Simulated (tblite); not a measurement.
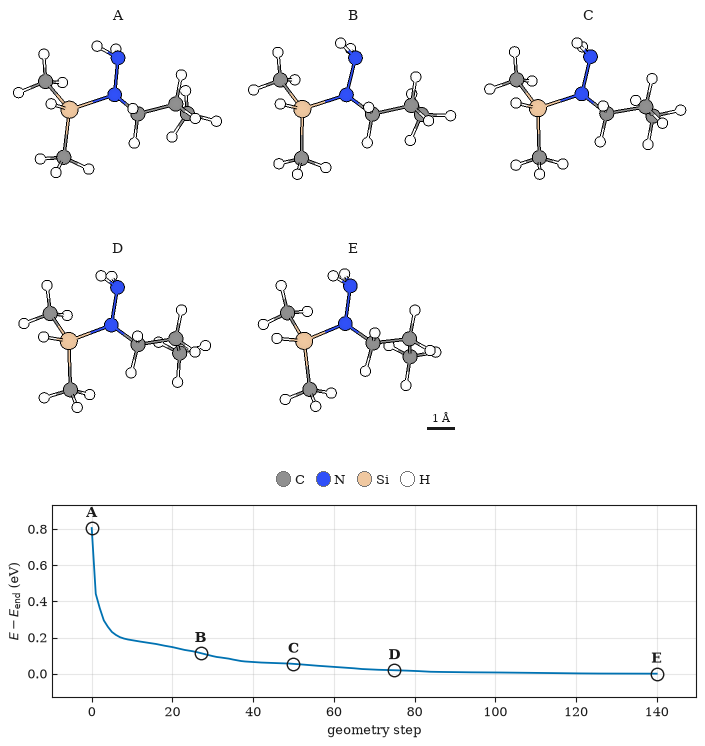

Frames of a relaxation of C5H16N2Si, marked on the history of the run. A ball-and-stick model, seen at a tilt.

Method: GFN2-xTB geometry optimisation, gas phase in tblite 0.8.0. 

> Describe the path.

The energy falls by 0.806 eV in 140 geometry steps. The largest move after the best rigid fit is that of an H atom, 1.44 Å. By element the largest moves are H 1.44 Å, C 0.61 Å, N 0.52 Å, Si 0.08 Å. Some distances before and after: N–Si 1.773 → 1.727 Å, C–Si 1.859 → 1.903 Å, N–N 1.382 → 1.425 Å, C–H 1.125 → 1.085 Å. Among the angles between lasting bonds that change: C–N–Si 115.4° → 125.5°, N–N–Si 113.7° → 120.8°, H–C–H 114.6° → 107.8°. Among other motions, groups turn about C–C by about 35°, C–Si by about 35°, C–N by about 25°. From step 0 to 27: H atoms move most (0.35 Å), energy −0.692 eV. From step 27 to 50: an H atom moves most (0.48 Å), energy −0.059 eV. From step 50 to 75: an H atom moves most (0.42 Å), energy −0.036 eV. From step 75 to 140: an H atom moves most (0.32 Å), energy −0.019 eV.

| step | E − E(0), eV |
| --- | --- |
| 0 | 0.0000 |
| 1 | -0.3639 |
| 2 | -0.4436 |
| 3 | -0.5110 |
| 4 | -0.5461 |
| 5 | -0.5747 |
| 6 | -0.5914 |
| 7 | -0.6038 |
| 8 | -0.6114 |
| 9 | -0.6166 |
| 10 | -0.6205 |
| 17 | -0.6464 |
| 24 | -0.6776 |
| 31 | -0.7133 |
| 37 | -0.7357 |
| 44 | -0.7457 |
| 51 | -0.7528 |
| 58 | -0.7646 |
| 65 | -0.7758 |
| 72 | -0.7845 |
| 78 | -0.7887 |
| 85 | -0.7956 |
| 92 | -0.7975 |
| 99 | -0.7989 |
| 106 | -0.8000 |
| 113 | -0.8024 |
| 119 | -0.8037 |
| 126 | -0.8049 |
| 133 | -0.8053 |
| 140 | -0.8056 |

Run time: the GFN2-xTB geometry optimisation behind this (24 atoms in its input) took 1.3 s (wall time) on one thread of Arm Neoverse V1, with a peak memory of 0.18 GiB. The host was shared with other jobs.
